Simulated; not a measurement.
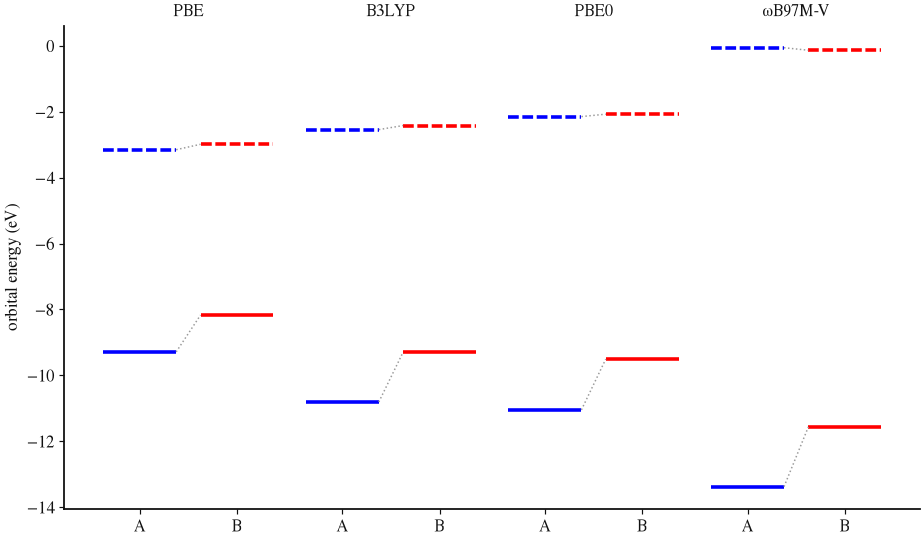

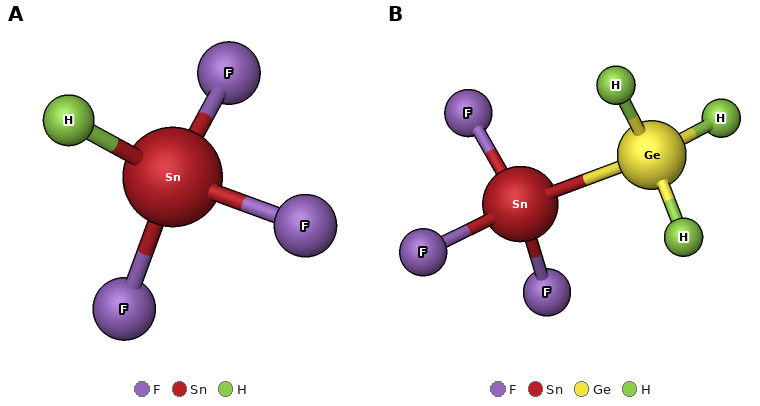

One change: A, SnHF₃ (SMILES [F][SnH]([F])[F]), becomes B, SnGeH₃F₃ (SMILES [F][Sn]([F])([F])[GeH3]). H on Sn is replaced by GeH₃. HOMO (solid) and LUMO (dashed) computed in def2-TZVPP at PBE0-D4/def2-TZVP geometries, both minima by their frequencies, gas phase.

Q: What does the change do to HOMO and LUMO?

A: PBE: the HOMO rises by 1.12 eV, the LUMO rises by 0.16 eV, and the separation goes from 6.13 to 5.18 eV. B3LYP: the HOMO rises by 1.51 eV, the LUMO rises by 0.12 eV, and the separation goes from 8.26 to 6.88 eV. PBE0: the HOMO rises by 1.54 eV, the LUMO rises by 0.07 eV, and the separation goes from 8.90 to 7.43 eV. ωB97M-V: the HOMO rises by 1.81 eV, the LUMO falls by 0.08 eV, and the separation goes from 13.32 to 11.43 eV.

Q: Do the functionals agree on the effect?

A: Not on every direction; the HOMO shift lies between 1.12 and 1.81 eV and the LUMO shift between −0.08 and 0.16 eV, while the separations themselves differ by up to 7.2 eV between functionals.

Note: core potentials past krypton; spin-orbit coupling is left out, and with Sn it can shift these values.
